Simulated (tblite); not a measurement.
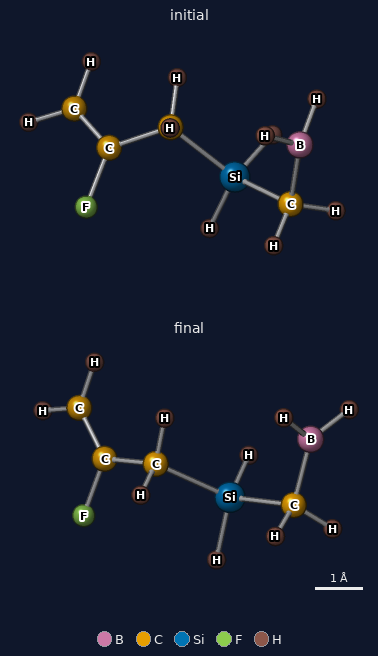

The structure of C4H10BFSi before (top) and after (bottom) a relaxation, at one scale.

Style: ball-and-stick. Shown at a tilt.

These are results of GFN2-xTB geometry optimisation, gas phase in tblite, not measurements. 

Describe what moved and what it gained.

Over 161 geometry steps the energy falls by 66.1 kJ/mol. The atom that moves furthest after the best rigid fit is an H atom (1.32 Å). Largest moves by element: H 1.32 Å, F 0.88 Å, C 0.64 Å, B 0.56 Å, Si 0.21 Å. Some distances before and after: C–Si 1.859 → 1.919 Å, B–C 1.601 → 1.546 Å, C–H 1.132 → 1.092 Å, C–Si 1.878 → 1.918 Å. Among the angles between lasting bonds that change: C–C–F 122.4° → 112.5°, C–C–C 120.1° → 128.8°, B–C–H 105.7° → 113.6°. Among other motions, groups turn about C–Si by about 55°, C–Si by about 25°.

Time and hardware: the GFN2-xTB geometry optimisation behind this (17 atoms in its input) took 1.1 s on one thread of Arm Neoverse V1, with a peak memory of 0.18 GiB. The host was shared, so the time is rough.
